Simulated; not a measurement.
# CH$_{7}$ClSi: molecular dynamics (part 1 of 4)

System: CH$_{7}$ClSi.
Method: RKS revPBE/6-31G*.

It belongs to a series of runs on one base structure; here: dynamics from the highest image of the converged band. Figures and captions count atoms from 1; the log counts them from 0 in places.

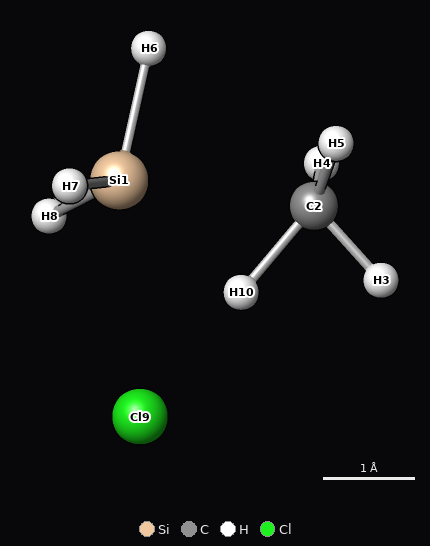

Figure 1. The structure as given in the input (ball-and-stick view, seen at a tilt; atoms are numbered from 1 in the order of the input).

**Results in brief**

| quantity | value |
| --- | --- |
| outcome | finished |
| mean temperature over the second half | 2590 K |
| trajectory | 200 steps, 100 fs |
| ensemble | nve |
| temperature in the input | 300.0 K |
| time step | 0.5 fs |
| potential energy (last step) | −21546.4870 eV |
| mean-field energy (last step) | −21546.4870 eV |
| largest force (length of the vector) (last step) | 2.764 eV/Å |
| hardware | 1 thread of Arm Neoverse V2, 24 GiB of memory available, shared host |
| wall time | 6.1 min |
| peak memory | 0.1 GiB |

**Notes**

So short a trajectory is not equilibrated.

**The input**
```yaml
crystal:
  periodic: [false, false, false]
  atoms:
    - { symbol: Si, position_ang: [-0.249978, 0.142656, 0.041675] }
    - { symbol: C, position_ang: [0.007513, -0.029532, 2.19907] }
    - { symbol: H, position_ang: [-0.614034, -0.09666, 3.115878] }
    - { symbol: H, position_ang: [0.596053, -0.95719, 2.142417] }
    - { symbol: H, position_ang: [0.636989, 0.867214, 2.295385] }
    - { symbol: H, position_ang: [1.263462, 0.101931, 0.006431] }
    - { symbol: H, position_ang: [-0.599667, 1.505094, -0.442743] }
    - { symbol: H, position_ang: [-0.67542, -1.102305, -0.65287] }
    - { symbol: Cl, position_ang: [-2.757335, 0.16447, 0.891666] }
    - { symbol: H, position_ang: [-1.131982, 0.05542, 1.647493] }
basis:
  gaussian: { orbitals: "6-31G*" }
hamiltonian:
  xc: revpbe
md:
  timestep: 0.5
  n_steps: 200
  ensemble: nve
  temperature: 300.0
  initial_velocities: maxwell_boltzmann
  seed: 4873
```

Launched with:
```bash
dft run input.yaml --threads 1 --pin off --max-ram 2048MiB --backend cpu --events-out ev --progress --plain --runs-dir out
```

**What the program printed**
```
Engine: dft, aarch64-unknown-linux-gnu
Functional definition: revPBE
  parameter kappa = 1.245
  parameter beta = 0.06672455060314922
  exchange = pbe_x(kappa = kappa, mu = beta*pi^2/3)
  correlation = pbe_c(beta = beta)
920 factors; their error is unknown
mean field evaluation 1: about -21540.3894 eV, gradient 4.0e1 eV
mean field evaluation 2: about -21536.8437 eV, gradient 5.2e1 eV
mean field evaluation 4: about -21544.3686 eV, gradient 2.6e0 eV
mean field evaluation 8: about -21544.3900 eV, gradient 2.0e-2 eV
mean field evaluation 16: about -21544.3297 eV, gradient 2.0e-5 eV
mean field -21544.32968522 eV, -791.7395126606 hartree, gradient 2.0e-5 eV, S^2 0.000000; 0 other end points of the search recorded, 0 dependent functions left out
the calculation of the forces begins
reference -21544.32972375 eV, -791.7395140767 hartree; 22, 22 occupied and 45, 45 virtual orbitals, 920 factors
md step     0: t =     0.00 fs  T =   300.0 K  F+E_penalty+E_count = -21544.32968522 eV  E_kin = 0.310224 eV  conserved = -21544.01946122 eV  (25 SCF iters)
these checks for a lower state are left out or cut short: starts, cluster_reference, orbital_swaps, neighbouring_geometries, increment
920 factors; their error is unknown
mean field -21544.32285391 eV, -791.7392616148 hartree, gradient 1.8e-5 eV, S^2 0.000000; 0 other end points of the search recorded, 0 dependent functions left out
the calculation of the forces begins
reference -21544.32289240 eV, -791.7392630291 hartree; 22, 22 occupied and 45, 45 virtual orbitals, 920 factors
md step     1: t =     0.50 fs  T =   293.5 K  F+E_penalty+E_count = -21544.32285391 eV  E_kin = 0.303461 eV  conserved = -21544.01939273 eV  (27 SCF iters)
[... from here on the SCF iterations and repeated set-up lines of each step are left out, up to the last step ...]
md step     2: t =     1.00 fs  T =   274.4 K  F+E_penalty+E_count = -21544.30291746 eV  E_kin = 0.283753 eV  conserved = -21544.01916494 eV  (28 SCF iters)
md step     3: t =     1.50 fs  T =   246.3 K  F+E_penalty+E_count = -21544.27349757 eV  E_kin = 0.254665 eV  conserved = -21544.01883228 eV  (28 SCF iters)
md step     4: t =     2.00 fs  T =   214.1 K  F+E_penalty+E_count = -21544.23983683 eV  E_kin = 0.221354 eV  conserved = -21544.01848235 eV  (27 SCF iters)
md step     5: t =     2.50 fs  T =   183.0 K  F+E_penalty+E_count = -21544.20744077 eV  E_kin = 0.189236 eV  conserved = -21544.01820501 eV  (27 SCF iters)
md step     6: t =     3.00 fs  T =   157.3 K  F+E_penalty+E_count = -21544.18068230 eV  E_kin = 0.162622 eV  conserved = -21544.01806027 eV  (28 SCF iters)
md step     7: t =     3.50 fs  T =   139.1 K  F+E_penalty+E_count = -21544.16187055 eV  E_kin = 0.143812 eV  conserved = -21544.01805819 eV  (28 SCF iters)
md step     8: t =     4.00 fs  T =   128.5 K  F+E_penalty+E_count = -21544.15108102 eV  E_kin = 0.132918 eV  conserved = -21544.01816301 eV  (28 SCF iters)
md step     9: t =     4.50 fs  T =   124.1 K  F+E_penalty+E_count = -21544.14669280 eV  E_kin = 0.128378 eV  conserved = -21544.01831504 eV  (28 SCF iters)
md step    10: t =     5.00 fs  T =   123.6 K  F+E_penalty+E_count = -21544.14630788 eV  E_kin = 0.127852 eV  conserved = -21544.01845608 eV  (28 SCF iters)
md step    11: t =     5.50 fs  T =   124.9 K  F+E_penalty+E_count = -21544.14766490 eV  E_kin = 0.129118 eV  conserved = -21544.01854665 eV  (28 SCF iters)
md step    12: t =     6.00 fs  T =   126.4 K  F+E_penalty+E_count = -21544.14927253 eV  E_kin = 0.130700 eV  conserved = -21544.01857244 eV  (28 SCF iters)
md step    13: t =     6.50 fs  T =   127.8 K  F+E_penalty+E_count = -21544.15065644 eV  E_kin = 0.132115 eV  conserved = -21544.01854105 eV  (28 SCF iters)
md step    14: t =     7.00 fs  T =   129.4 K  F+E_penalty+E_count = -21544.15225089 eV  E_kin = 0.133776 eV  conserved = -21544.01847538 eV  (27 SCF iters)
md step    15: t =     7.50 fs  T =   132.1 K  F+E_penalty+E_count = -21544.15503624 eV  E_kin = 0.136630 eV  conserved = -21544.01840644 eV  (28 SCF iters)
md step    16: t =     8.00 fs  T =   137.0 K  F+E_penalty+E_count = -21544.16005214 eV  E_kin = 0.141688 eV  conserved = -21544.01836381 eV  (27 SCF iters)
md step    17: t =     8.50 fs  T =   144.6 K  F+E_penalty+E_count = -21544.16793075 eV  E_kin = 0.149563 eV  conserved = -21544.01836765 eV  (27 SCF iters)
md step    18: t =     9.00 fs  T =   154.9 K  F+E_penalty+E_count = -21544.17857981 eV  E_kin = 0.160157 eV  conserved = -21544.01842270 eV  (26 SCF iters)
md step    19: t =     9.50 fs  T =   166.9 K  F+E_penalty+E_count = -21544.19110874 eV  E_kin = 0.172592 eV  conserved = -21544.01851654 eV  (27 SCF iters)
md step    20: t =    10.00 fs  T =   179.3 K  F+E_penalty+E_count = -21544.20402424 eV  E_kin = 0.185402 eV  conserved = -21544.01862257 eV  (27 SCF iters)
md step    21: t =    10.50 fs  T =   190.4 K  F+E_penalty+E_count = -21544.21564313 eV  E_kin = 0.196934 eV  conserved = -21544.01870885 eV  (27 SCF iters)
md step    22: t =    11.00 fs  T =   199.1 K  F+E_penalty+E_count = -21544.22459279 eV  E_kin = 0.205844 eV  conserved = -21544.01874831 eV  (27 SCF iters)
md step    23: t =    11.50 fs  T =   204.5 K  F+E_penalty+E_count = -21544.23022737 eV  E_kin = 0.211497 eV  conserved = -21544.01873033 eV  (27 SCF iters)
md step    24: t =    12.00 fs  T =   207.1 K  F+E_penalty+E_count = -21544.23278420 eV  E_kin = 0.214116 eV  conserved = -21544.01866813 eV  (27 SCF iters)
md step    25: t =    12.50 fs  T =   207.5 K  F+E_penalty+E_count = -21544.23317697 eV  E_kin = 0.214581 eV  conserved = -21544.01859611 eV  (27 SCF iters)
md step    26: t =    13.00 fs  T =   206.9 K  F+E_penalty+E_count = -21544.23247075 eV  E_kin = 0.213915 eV  conserved = -21544.01855620 eV  (27 SCF iters)
md step    27: t =    13.50 fs  T =   205.7 K  F+E_penalty+E_count = -21544.23125405 eV  E_kin = 0.212678 eV  conserved = -21544.01857642 eV  (27 SCF iters)
md step    28: t =    14.00 fs  T =   203.6 K  F+E_penalty+E_count = -21544.22922082 eV  E_kin = 0.210565 eV  conserved = -21544.01865537 eV  (27 SCF iters)
md step    29: t =    14.50 fs  T =   199.6 K  F+E_penalty+E_count = -21544.22519790 eV  E_kin = 0.206438 eV  conserved = -21544.01876021 eV  (27 SCF iters)
md step    30: t =    15.00 fs  T =   192.2 K  F+E_penalty+E_count = -21544.21764061 eV  E_kin = 0.198799 eV  conserved = -21544.01884143 eV  (27 SCF iters)
md step    31: t =    15.50 fs  T =   180.4 K  F+E_penalty+E_count = -21544.20538428 eV  E_kin = 0.186530 eV  conserved = -21544.01885396 eV  (27 SCF iters)
md step    32: t =    16.00 fs  T =   164.0 K  F+E_penalty+E_count = -21544.18833529 eV  E_kin = 0.169561 eV  conserved = -21544.01877419 eV  (27 SCF iters)
md step    33: t =    16.50 fs  T =   144.3 K  F+E_penalty+E_count = -21544.16783833 eV  E_kin = 0.149232 eV  conserved = -21544.01860647 eV  (28 SCF iters)
md step    34: t =    17.00 fs  T =   124.0 K  F+E_penalty+E_count = -21544.14660440 eV  E_kin = 0.128223 eV  conserved = -21544.01838156 eV  (28 SCF iters)
md step    35: t =    17.50 fs  T =   106.5 K  F+E_penalty+E_count = -21544.12822916 eV  E_kin = 0.110082 eV  conserved = -21544.01814753 eV  (28 SCF iters)
md step    36: t =    18.00 fs  T =    95.2 K  F+E_penalty+E_count = -21544.11643710 eV  E_kin = 0.098479 eV  conserved = -21544.01795787 eV  (28 SCF iters)
md step    37: t =    18.50 fs  T =    93.2 K  F+E_penalty+E_count = -21544.11423930 eV  E_kin = 0.096380 eV  conserved = -21544.01785882 eV  (28 SCF iters)
md step    38: t =    19.00 fs  T =   101.9 K  F+E_penalty+E_count = -21544.12320570 eV  E_kin = 0.105327 eV  conserved = -21544.01787830 eV  (27 SCF iters)
md step    39: t =    19.50 fs  T =   120.9 K  F+E_penalty+E_count = -21544.14302922 eV  E_kin = 0.125011 eV  conserved = -21544.01801853 eV  (28 SCF iters)
md step    40: t =    20.00 fs  T =   148.2 K  F+E_penalty+E_count = -21544.17149772 eV  E_kin = 0.153244 eV  conserved = -21544.01825393 eV  (28 SCF iters)
md step    41: t =    20.50 fs  T =   180.2 K  F+E_penalty+E_count = -21544.20489912 eV  E_kin = 0.186362 eV  conserved = -21544.01853760 eV  (28 SCF iters)
md step    42: t =    21.00 fs  T =   212.7 K  F+E_penalty+E_count = -21544.23877243 eV  E_kin = 0.219962 eV  conserved = -21544.01881014 eV  (27 SCF iters)
md step    43: t =    21.50 fs  T =   241.6 K  F+E_penalty+E_count = -21544.26883884 eV  E_kin = 0.249823 eV  conserved = -21544.01901548 eV  (28 SCF iters)
md step    44: t =    22.00 fs  T =   263.8 K  F+E_penalty+E_count = -21544.29187877 eV  E_kin = 0.272764 eV  conserved = -21544.01911521 eV  (28 SCF iters)
md step    45: t =    22.50 fs  T =   277.8 K  F+E_penalty+E_count = -21544.30632737 eV  E_kin = 0.287228 eV  conserved = -21544.01909941 eV  (28 SCF iters)
md step    46: t =    23.00 fs  T =   283.8 K  F+E_penalty+E_count = -21544.31242278 eV  E_kin = 0.293434 eV  conserved = -21544.01898921 eV  (27 SCF iters)
md step    47: t =    23.50 fs  T =   283.4 K  F+E_penalty+E_count = -21544.31187461 eV  E_kin = 0.293046 eV  conserved = -21544.01882839 eV  (28 SCF iters)
md step    48: t =    24.00 fs  T =   279.0 K  F+E_penalty+E_count = -21544.30718566 eV  E_kin = 0.288519 eV  conserved = -21544.01866643 eV  (28 SCF iters)
md step    49: t =    24.50 fs  T =   273.0 K  F+E_penalty+E_count = -21544.30088563 eV  E_kin = 0.282345 eV  conserved = -21544.01854090 eV  (28 SCF iters)
md step    50: t =    25.00 fs  T =   267.4 K  F+E_penalty+E_count = -21544.29494876 eV  E_kin = 0.276482 eV  conserved = -21544.01846637 eV  (28 SCF iters)
md step    51: t =    25.50 fs  T =   263.2 K  F+E_penalty+E_count = -21544.29056274 eV  E_kin = 0.272128 eV  conserved = -21544.01843425 eV  (28 SCF iters)
md step    52: t =    26.00 fs  T =   260.9 K  F+E_penalty+E_count = -21544.28825101 eV  E_kin = 0.269829 eV  conserved = -21544.01842245 eV  (27 SCF iters)
md step    53: t =    26.50 fs  T =   260.9 K  F+E_penalty+E_count = -21544.28821055 eV  E_kin = 0.269803 eV  conserved = -21544.01840737 eV  (28 SCF iters)
md step    54: t =    27.00 fs  T =   263.3 K  F+E_penalty+E_count = -21544.29067538 eV  E_kin = 0.272300 eV  conserved = -21544.01837553 eV  (28 SCF iters)
md step    55: t =    27.50 fs  T =   268.7 K  F+E_penalty+E_count = -21544.29613642 eV  E_kin = 0.277809 eV  conserved = -21544.01832725 eV  (28 SCF iters)
md step    56: t =    28.00 fs  T =   277.6 K  F+E_penalty+E_count = -21544.30533989 eV  E_kin = 0.287063 eV  conserved = -21544.01827647 eV  (28 SCF iters)
md step    57: t =    28.50 fs  T =   290.9 K  F+E_penalty+E_count = -21544.31907414 eV  E_kin = 0.300830 eV  conserved = -21544.01824453 eV  (28 SCF iters)
md step    58: t =    29.00 fs  T =   309.1 K  F+E_penalty+E_count = -21544.33784162 eV  E_kin = 0.319590 eV  conserved = -21544.01825126 eV  (27 SCF iters)
md step    59: t =    29.50 fs  T =   331.9 K  F+E_penalty+E_count = -21544.36155593 eV  E_kin = 0.343251 eV  conserved = -21544.01830517 eV  (28 SCF iters)
md step    60: t =    30.00 fs  T =   358.8 K  F+E_penalty+E_count = -21544.38940604 eV  E_kin = 0.371007 eV  conserved = -21544.01839935 eV  (28 SCF iters)
md step    61: t =    30.50 fs  T =   388.2 K  F+E_penalty+E_count = -21544.41996683 eV  E_kin = 0.401456 eV  conserved = -21544.01851117 eV  (28 SCF iters)
md step    62: t =    31.00 fs  T =   418.7 K  F+E_penalty+E_count = -21544.45154969 eV  E_kin = 0.432941 eV  conserved = -21544.01860908 eV  (28 SCF iters)
md step    63: t =    31.50 fs  T =   448.7 K  F+E_penalty+E_count = -21544.48268929 eV  E_kin = 0.464025 eV  conserved = -21544.01866423 eV  (28 SCF iters)
md step    64: t =    32.00 fs  T =   477.7 K  F+E_penalty+E_count = -21544.51259841 eV  E_kin = 0.493941 eV  conserved = -21544.01865775 eV  (28 SCF iters)
md step    65: t =    32.50 fs  T =   505.6 K  F+E_penalty+E_count = -21544.54143775 eV  E_kin = 0.522846 eV  conserved = -21544.01859216 eV  (28 SCF iters)
md step    66: t =    33.00 fs  T =   533.6 K  F+E_penalty+E_count = -21544.57027226 eV  E_kin = 0.551781 eV  conserved = -21544.01849120 eV  (27 SCF iters)
md step    67: t =    33.50 fs  T =   563.1 K  F+E_penalty+E_count = -21544.60069676 eV  E_kin = 0.582302 eV  conserved = -21544.01839465 eV  (28 SCF iters)
md step    68: t =    34.00 fs  T =   595.6 K  F+E_penalty+E_count = -21544.63421584 eV  E_kin = 0.615870 eV  conserved = -21544.01834546 eV  (27 SCF iters)
md step    69: t =    34.50 fs  T =   631.7 K  F+E_penalty+E_count = -21544.67157850 eV  E_kin = 0.653205 eV  conserved = -21544.01837393 eV  (27 SCF iters)
md step    70: t =    35.00 fs  T =   671.0 K  F+E_penalty+E_count = -21544.71232126 eV  E_kin = 0.693837 eV  conserved = -21544.01848386 eV  (28 SCF iters)
md step    71: t =    35.50 fs  T =   711.8 K  F+E_penalty+E_count = -21544.75472636 eV  E_kin = 0.736079 eV  conserved = -21544.01864760 eV  (28 SCF iters)
md step    72: t =    36.00 fs  T =   751.8 K  F+E_penalty+E_count = -21544.79624997 eV  E_kin = 0.777434 eV  conserved = -21544.01881630 eV  (28 SCF iters)
md step    73: t =    36.50 fs  T =   788.5 K  F+E_penalty+E_count = -21544.83427665 eV  E_kin = 0.815339 eV  conserved = -21544.01893758 eV  (28 SCF iters)
md step    74: t =    37.00 fs  T =   820.0 K  F+E_penalty+E_count = -21544.86693591 eV  E_kin = 0.847963 eV  conserved = -21544.01897244 eV  (27 SCF iters)
md step    75: t =    37.50 fs  T =   846.0 K  F+E_penalty+E_count = -21544.89371279 eV  E_kin = 0.874806 eV  conserved = -21544.01890631 eV  (28 SCF iters)
md step    76: t =    38.00 fs  T =   867.4 K  F+E_penalty+E_count = -21544.91567619 eV  E_kin = 0.896924 eV  conserved = -21544.01875252 eV  (28 SCF iters)
md step    77: t =    38.50 fs  T =   886.5 K  F+E_penalty+E_count = -21544.93527612 eV  E_kin = 0.916730 eV  conserved = -21544.01854660 eV  (28 SCF iters)
md step    78: t =    39.00 fs  T =   906.6 K  F+E_penalty+E_count = -21544.95578748 eV  E_kin = 0.937451 eV  conserved = -21544.01833645 eV  (27 SCF iters)
md step    79: t =    39.50 fs  T =   930.7 K  F+E_penalty+E_count = -21544.98055959 eV  E_kin = 0.962390 eV  conserved = -21544.01816956 eV  (28 SCF iters)
md step    80: t =    40.00 fs  T =   961.4 K  F+E_penalty+E_count = -21545.01226983 eV  E_kin = 0.994188 eV  conserved = -21544.01808141 eV  (28 SCF iters)
md step    81: t =    40.50 fs  T =  1000.2 K  F+E_penalty+E_count = -21545.05236325 eV  E_kin = 1.034276 eV  conserved = -21544.01808756 eV  (28 SCF iters)
md step    82: t =    41.00 fs  T =  1046.9 K  F+E_penalty+E_count = -21545.10080337 eV  E_kin = 1.082622 eV  conserved = -21544.01818152 eV  (28 SCF iters)
md step    83: t =    41.50 fs  T =  1100.3 K  F+E_penalty+E_count = -21545.15617739 eV  E_kin = 1.137841 eV  conserved = -21544.01833654 eV  (28 SCF iters)
md step    84: t =    42.00 fs  T =  1158.1 K  F+E_penalty+E_count = -21545.21612085 eV  E_kin = 1.197609 eV  conserved = -21544.01851164 eV  (28 SCF iters)
md step    85: t =    42.50 fs  T =  1217.8 K  F+E_penalty+E_count = -21545.27795796 eV  E_kin = 1.259294 eV  conserved = -21544.01866370 eV  (28 SCF iters)
md step    86: t =    43.00 fs  T =  1277.1 K  F+E_penalty+E_count = -21545.33938486 eV  E_kin = 1.320628 eV  conserved = -21544.01875681 eV  (27 SCF iters)
md step    87: t =    43.50 fs  T =  1334.7 K  F+E_penalty+E_count = -21545.39900733 eV  E_kin = 1.380229 eV  conserved = -21544.01877784 eV  (27 SCF iters)
md step    88: t =    44.00 fs  T =  1390.4 K  F+E_penalty+E_count = -21545.45653643 eV  E_kin = 1.437795 eV  conserved = -21544.01874131 eV  (27 SCF iters)
md step    89: t =    44.50 fs  T =  1444.6 K  F+E_penalty+E_count = -21545.51256098 eV  E_kin = 1.493878 eV  conserved = -21544.01868304 eV  (27 SCF iters)
md step    90: t =    45.00 fs  T =  1498.3 K  F+E_penalty+E_count = -21545.56798845 eV  E_kin = 1.549344 eV  conserved = -21544.01864436 eV  (27 SCF iters)
md step    91: t =    45.50 fs  T =  1551.9 K  F+E_penalty+E_count = -21545.62341318 eV  E_kin = 1.604763 eV  conserved = -21544.01865067 eV  (27 SCF iters)
md step    92: t =    46.00 fs  T =  1605.3 K  F+E_penalty+E_count = -21545.67872863 eV  E_kin = 1.660029 eV  conserved = -21544.01869968 eV  (27 SCF iters)
md step    93: t =    46.50 fs  T =  1657.9 K  F+E_penalty+E_count = -21545.73316431 eV  E_kin = 1.714399 eV  conserved = -21544.01876490 eV  (27 SCF iters)
md step    94: t =    47.00 fs  T =  1708.7 K  F+E_penalty+E_count = -21545.78569534 eV  E_kin = 1.766884 eV  conserved = -21544.01881162 eV  (27 SCF iters)
md step    95: t =    47.50 fs  T =  1756.9 K  F+E_penalty+E_count = -21545.83558915 eV  E_kin = 1.816777 eV  conserved = -21544.01881170 eV  (26 SCF iters)
md step    96: t =    48.00 fs  T =  1802.6 K  F+E_penalty+E_count = -21545.88284003 eV  E_kin = 1.864084 eV  conserved = -21544.01875643 eV  (27 SCF iters)
md step    97: t =    48.50 fs  T =  1846.7 K  F+E_penalty+E_count = -21545.92832296 eV  E_kin = 1.909667 eV  conserved = -21544.01865549 eV  (27 SCF iters)
md step    98: t =    49.00 fs  T =  1890.7 K  F+E_penalty+E_count = -21545.97364467 eV  E_kin = 1.955111 eV  conserved = -21544.01853355 eV  (26 SCF iters)
md step    99: t =    49.50 fs  T =  1936.3 K  F+E_penalty+E_count = -21546.02075221 eV  E_kin = 2.002329 eV  conserved = -21544.01842337 eV  (27 SCF iters)
md step   100: t =    50.00 fs  T =  1985.4 K  F+E_penalty+E_count = -21546.07141526 eV  E_kin = 2.053058 eV  conserved = -21544.01835751 eV  (27 SCF iters)
md step   101: t =    50.50 fs  T =  2038.9 K  F+E_penalty+E_count = -21546.12671796 eV  E_kin = 2.108360 eV  conserved = -21544.01835767 eV  (27 SCF iters)
md step   102: t =    51.00 fs  T =  2096.8 K  F+E_penalty+E_count = -21546.18670079 eV  E_kin = 2.168269 eV  conserved = -21544.01843227 eV  (26 SCF iters)
md step   103: t =    51.50 fs  T =  2158.1 K  F+E_penalty+E_count = -21546.25023631 eV  E_kin = 2.231666 eV  conserved = -21544.01857050 eV  (27 SCF iters)
```
